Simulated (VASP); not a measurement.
## CaO: single-point calculation

The run: single-point calculation of CaO (2 atoms in the cell). Method and program: DFT, plane waves, PAW, settings varied from a PBE run (VASP 6.6.1).

The structure was built on a prototype by a generator. The geometry comes from this level: r2SCAN (a point of a series of strains).

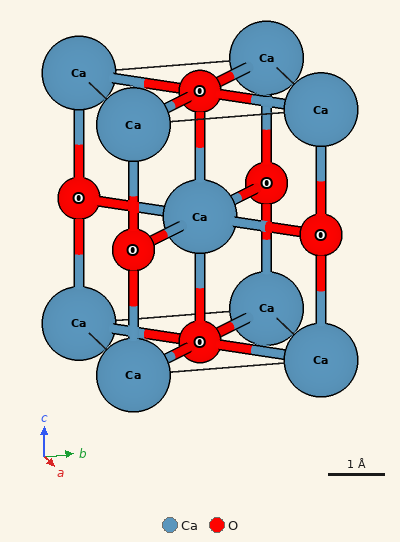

*The input geometry (ball-and-stick view of the cell 2 times as large as that of the calculation, set on its symmetry axes, seen slightly off an axis).*

Near neighbours in the crystal (not all of them lie inside the picture): Ca has 6 O at 2.35 to 2.49 Å; O has 6 Ca at 2.35 to 2.49 Å.

**INCAR**
```
SIGMA = 0.020000
EDIFF = 1.00e-07
GGA = PE
IBRION = -1
ISIF = 2
ISMEAR = -1
NBANDS = 15
NSW = 0
LASPH = .TRUE.
LCHARG = .FALSE.
LWAVE = .FALSE.
LREAL = .FALSE.
PREC = Low
ENCUT = 800
NELM = 95
```

**KPOINTS**
```
KPOINTS created by Atomic Simulation Environment
0
Gamma
10 10 10
0 0 0
```

**POSCAR**
```
Ca O
 1.0000000000000000
     0.0000000000000000    2.4934521147000002    2.3522183391000002
     2.4934521147000002    0.0000000000000000    2.3522183391000002
     2.4934521147000002    2.4934521147000002    0.0000000000000000
 Ca  O
   1   1
Cartesian
  0.0000000000000000  0.0000000000000000  0.0000000000000000
  2.4934521147000002  2.4934521147000002  2.3522183391000002
```

Launched with:
```bash
mpirun -np 1 vasp_std
```

**OSZICAR**
```
N       E                     dE             d eps       ncg     rms          rms(c)
DAV:   1     0.152631265489E+03    0.15263E+03   -0.10660E+04  3060   0.150E+03
DAV:   2    -0.727150828110E+01   -0.15990E+03   -0.14948E+03  3697   0.338E+02
DAV:   3    -0.142808292677E+02   -0.70093E+01   -0.69518E+01  3817   0.717E+01
DAV:   4    -0.145117509956E+02   -0.23092E+00   -0.23075E+00  4379   0.109E+01
DAV:   5    -0.145130028515E+02   -0.12519E-02   -0.12518E-02  3684   0.873E-01    0.859E+00
DAV:   6    -0.128682045072E+02    0.16448E+01   -0.53623E+00  3495   0.220E+01    0.376E+00
DAV:   7    -0.127818498289E+02    0.86355E-01   -0.43724E-01  3341   0.679E+00    0.183E+00
DAV:   8    -0.127776250412E+02    0.42248E-02   -0.82626E-02  3865   0.313E+00    0.412E-01
DAV:   9    -0.127763149940E+02    0.13100E-02   -0.46468E-03  3251   0.568E-01    0.115E-01
DAV:  10    -0.127770565142E+02   -0.74152E-03   -0.85772E-04  3768   0.255E-01    0.457E-02
DAV:  11    -0.127770334971E+02    0.23017E-04   -0.54565E-05  3725   0.870E-02    0.762E-03
DAV:  12    -0.127770343386E+02   -0.84152E-06   -0.92874E-06  3522   0.262E-02    0.390E-03
DAV:  13    -0.127770344526E+02   -0.11398E-06   -0.31877E-07  3879   0.614E-03    0.843E-04
DAV:  14    -0.127770345226E+02   -0.69950E-07   -0.36179E-08  2398   0.211E-03
   1 F= -.12777035E+02 E0= -.12777035E+02  d E =-.209239E-11
```

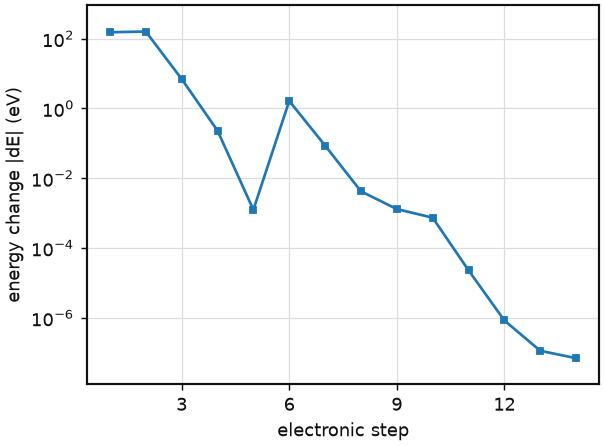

*Convergence of the self-consistent field: energy change |dE| against the electronic step.*

It takes 14 electronic steps. The density is held fixed in the first few steps, and dE rises again when its update begins.

**Parts of OUTCAR**
```
k-points           NKPTS =    102   k-points in BZ     NKDIM =    102   number of bands    NBANDS=     15

   NELECT =      16.0000    total number of electrons

   dimension x,y,z NGX =    24 NGY =   24 NGZ =   24
   dimension x,y,z NGXF=    24 NGYF=   24 NGZF=   24

  energy-cutoff  :      800.00
  volume of cell :       29.25
      direct lattice vectors                 reciprocal lattice vectors
     0.000000000  2.493452115  2.352218339    -0.200525206  0.200525206  0.212565301
     2.493452115  0.000000000  2.352218339     0.200525206 -0.200525206  0.212565301
     2.493452115  2.493452115  0.000000000     0.200525206  0.200525206 -0.212565301

 k-points in reciprocal lattice and weights: KPOINTS created by Atomic Simulation Env
   0.00000000  0.00000000  0.00000000       0.001
   0.10000000 -0.00000000  0.00000000       0.008
   0.20000000 -0.00000000  0.00000000       0.008
   0.30000000  0.00000000  0.00000000       0.008
   0.40000000  0.00000000  0.00000000       0.008
   0.50000000  0.00000000  0.00000000       0.004
   0.10000000  0.10000000  0.00000000       0.002
   0.20000000  0.10000000  0.00000000       0.008
   0.30000000  0.10000000  0.00000000       0.008
   0.40000000  0.10000000  0.00000000       0.008
   0.50000000  0.10000000  0.00000000       0.008
  -0.40000000  0.10000000  0.00000000       0.008
  -0.30000000  0.10000000  0.00000000       0.008
  -0.20000000  0.10000000  0.00000000       0.008
  -0.10000000  0.10000000  0.00000000       0.004
   0.20000000  0.20000000  0.00000000       0.002
   0.30000000  0.20000000  0.00000000       0.008
   0.40000000  0.20000000  0.00000000       0.008
   0.50000000  0.20000000  0.00000000       0.008
  -0.40000000  0.20000000  0.00000000       0.008
  -0.30000000  0.20000000  0.00000000       0.008
  -0.20000000  0.20000000  0.00000000       0.004
   0.30000000  0.30000000  0.00000000       0.002
   0.40000000  0.30000000  0.00000000       0.008
   0.50000000  0.30000000  0.00000000       0.008
  -0.40000000  0.30000000  0.00000000       0.008
  -0.30000000  0.30000000  0.00000000       0.004
   0.40000000  0.40000000  0.00000000       0.002
   0.50000000  0.40000000  0.00000000       0.008
  -0.40000000  0.40000000  0.00000000       0.004
   0.50000000  0.50000000  0.00000000       0.001
   0.10000000  0.00000000  0.10000000       0.004
   0.20000000  0.00000000  0.10000000       0.016
   0.30000000 -0.00000000  0.10000000       0.016
   0.40000000  0.00000000  0.10000000       0.016
   0.50000000  0.00000000  0.10000000       0.016
  -0.40000000 -0.00000000  0.10000000       0.016
  -0.30000000 -0.00000000  0.10000000       0.016
  -0.20000000 -0.00000000  0.10000000       0.016
  -0.10000000 -0.00000000  0.10000000       0.008
   0.30000000  0.20000000  0.10000000       0.008
   0.40000000  0.20000000  0.10000000       0.016
   0.50000000  0.20000000  0.10000000       0.016
  -0.40000000  0.20000000  0.10000000       0.016
  -0.30000000  0.20000000  0.10000000       0.016
  -0.20000000  0.20000000  0.10000000       0.016
  -0.10000000  0.20000000  0.10000000       0.008
   0.40000000  0.30000000  0.10000000       0.008
   0.50000000  0.30000000  0.10000000       0.016
  -0.40000000  0.30000000  0.10000000       0.016
  -0.30000000  0.30000000  0.10000000       0.016
  -0.20000000  0.30000000  0.10000000       0.008
   0.50000000  0.40000000  0.10000000       0.008
  -0.40000000  0.40000000  0.10000000       0.016
  -0.30000000  0.40000000  0.10000000       0.008
  -0.40000000  0.50000000  0.10000000       0.004
   0.20000000  0.00000000  0.20000000       0.004
   0.30000000 -0.00000000  0.20000000       0.016
   0.40000000  0.00000000  0.20000000       0.016
   0.50000000  0.00000000  0.20000000       0.016
  -0.40000000 -0.00000000  0.20000000       0.016
  -0.30000000  0.00000000  0.20000000       0.016
  -0.20000000 -0.00000000  0.20000000       0.008
   0.30000000  0.10000000  0.20000000       0.008
   0.40000000  0.10000000  0.20000000       0.016
   0.50000000  0.10000000  0.20000000       0.016
  -0.40000000  0.10000000  0.20000000       0.008
   0.50000000  0.30000000  0.20000000       0.008
  -0.40000000  0.30000000  0.20000000       0.016
  -0.30000000  0.30000000  0.20000000       0.016
  -0.20000000  0.30000000  0.20000000       0.016
  -0.10000000  0.30000000  0.20000000       0.008
  -0.40000000  0.40000000  0.20000000       0.008
  -0.30000000  0.40000000  0.20000000       0.016
  -0.20000000  0.40000000  0.20000000       0.008
  -0.30000000  0.50000000  0.20000000       0.004
   0.30000000  0.00000000  0.30000000       0.004
   0.40000000  0.00000000  0.30000000       0.016
   0.50000000  0.00000000  0.30000000       0.016
  -0.40000000  0.00000000  0.30000000       0.016
  -0.30000000  0.00000000  0.30000000       0.008
   0.40000000  0.10000000  0.30000000       0.008
   0.50000000  0.10000000  0.30000000       0.016
  -0.40000000  0.10000000  0.30000000       0.016
  -0.30000000  0.10000000  0.30000000       0.016
  -0.20000000  0.10000000  0.30000000       0.008
  -0.30000000  0.40000000  0.30000000       0.008
  -0.20000000  0.40000000  0.30000000       0.016
  -0.10000000  0.40000000  0.30000000       0.008
  -0.20000000  0.50000000  0.30000000       0.004
   0.40000000  0.00000000  0.40000000       0.004
   0.50000000  0.00000000  0.40000000       0.016
  -0.40000000 -0.00000000  0.40000000       0.008
   0.50000000  0.10000000  0.40000000       0.008
  -0.40000000  0.10000000  0.40000000       0.016
  -0.30000000  0.10000000  0.40000000       0.008
  -0.40000000  0.20000000  0.40000000       0.008
  -0.30000000  0.20000000  0.40000000       0.008
  -0.10000000  0.50000000  0.40000000       0.004
   0.50000000  0.00000000  0.50000000       0.002
  -0.40000000  0.10000000  0.50000000       0.004
  -0.30000000  0.20000000  0.50000000       0.004

 E-fermi :   2.5429

 k-point     1 :       0.0000    0.0000    0.0000
  band No.  band energies     occupation
      1     -35.7754      2.00000
      2     -16.5907      2.00000
      3     -16.5907      2.00000
      4     -16.5483      2.00000
      5     -13.3787      2.00000
      6       2.0164      2.00000
      7       2.0167      2.00000
      8       2.1437      2.00000
      9       6.2734      0.00000
     10       8.0566      0.00000
     11       8.0566      0.00000
     12       8.4140      0.00000
     13       9.3235      0.00000
     14       9.9479      0.00000
     15      16.8411      0.00000

 k-point     2 :       0.1000   -0.0000    0.0000
  band No.  band energies     occupation
      1     -35.7677      2.00000
      2     -16.6862      2.00000
      3     -16.5977      2.00000
      4     -16.5657      2.00000
      5     -13.2586      2.00000
      6       1.6978      2.00000
      7       1.8929      2.00000
      8       1.9777      2.00000
      9       6.7184      0.00000
     10       8.0892      0.00000
     11       8.2311      0.00000
     12       8.4938      0.00000
     13       9.5352      0.00000
     14      10.1835      0.00000
     15      17.1947      0.00000

 k-point     3 :       0.2000   -0.0000    0.0000
  band No.  band energies     occupation
      1     -35.7473      2.00000
      2     -16.9427      2.00000
      3     -16.6159      2.00000
      4     -16.5744      2.00000
      5     -12.9734      2.00000
      6       0.9668      2.00000
      7       1.5957      2.00000
      8       1.6462      2.00000
      9       7.7164      0.00000
     10       8.1638      0.00000
     11       8.7105      0.00000
     12       8.8519      0.00000
     13      10.0886      0.00000
     14      10.7891      0.00000
     15      17.6235      0.00000

 k-point     4 :       0.3000    0.0000    0.0000
  band No.  band energies     occupation
      1     -35.7219      2.00000
      2     -17.2204      2.00000
      3     -16.6383      2.00000
      4     -16.5825      2.00000
      5     -12.6608      2.00000
      6       0.2356      2.00000
      7       1.2690      2.00000
      8       1.2882      2.00000
      9       8.3196      0.00000
     10       8.9013      0.00000
     11       9.3622      0.00000
     12       9.4118      0.00000
     13      10.8051      0.00000
     14      11.5292      0.00000
     15      16.9748      0.00000

 k-point     5 :       0.4000    0.0000    0.0000
  band No.  band energies     occupation
      1     -35.7013      2.00000
      2     -17.4218      2.00000
      3     -16.6563      2.00000
      4     -16.5888      2.00000
      5     -12.4296      2.00000
      6      -0.2778      2.00000
      7       1.0263      2.00000
      8       1.0299      2.00000
      9       8.6706      0.00000
     10       9.7781      0.00000
     11       9.9454      0.00000
     12       9.9515      0.00000
     13      11.4829      0.00000
     14      12.1149      0.00000
     15      16.0003      0.00000

 [... the levels of 96 k-points are left out ...]

 k-point   102 :      -0.3000    0.2000    0.5000
  band No.  band energies     occupation
      1     -35.6737      2.00000
      2     -16.9701      2.00000
      3     -16.9615      2.00000
      4     -16.8595      2.00000
      5     -12.7291      2.00000
      6       0.7911      2.00000
      7       0.8219      2.00000
      8       1.0591      2.00000
      9       7.7164      0.00000
     10       9.2686      0.00000
     11       9.8550      0.00000
     12      11.0607      0.00000
     13      11.7396      0.00000
     14      14.6656      0.00000
     15      15.2227      0.00000

  Total       -0.9118927     -0.9118927      0.5370568      0.0000000     -0.0000000      0.0000000
  in kB      -49.9510496    -49.9510496     29.4185384      0.0000000     -0.0000000      0.0000000
  external PRESSURE =     -23.4945203 kB  Pullay stress =       0.0000000 kB

 POSITION                                       TOTAL-FORCE (eV/Angst)
 -----------------------------------------------------------------------------------
      0.00000      0.00000      0.00000         0.000000      0.000000      0.000000
      2.49345      2.49345      2.35222         0.000000      0.000000     -0.000000
 -----------------------------------------------------------------------------------
    total drift:                                0.000000      0.000000      0.000000

  FREE ENERGIE OF THE ION-ELECTRON SYSTEM (eV)
  ---------------------------------------------------
  free  energy   TOTEN  =       -12.7770345226 eV

  energy  without entropy=      -12.7770345226  energy(sigma->0) =      -12.77703452
```

**Results in brief**

| quantity | value |
| --- | --- |
| outcome | converged |
| space group (tolerance 0.01 Å) | I4/mmm (139) |
| electrons treated | 16 |
| free energy | −12.7770 eV |
| Fermi energy | 2.543 eV |
| band gap | 3.45 eV |
| pressure | −2.35 GPa |
| largest force (length of the vector) | under 0.001 eV/Å |
| hardware | 1 CPU thread, shared host |
| wall time | 32 s |
| peak memory | 0.18 GiB |

**Remarks**

Settings chosen away from the usual ones: PREC = Low; ENCUT = 800; NELM = 95. These settings are looser than, or depart from, a standard set-up, so the numbers are not reference values for this system.

Hardware: one MPI rank of Intel Xeon Platinum 8488C. The machine was shared with other jobs.
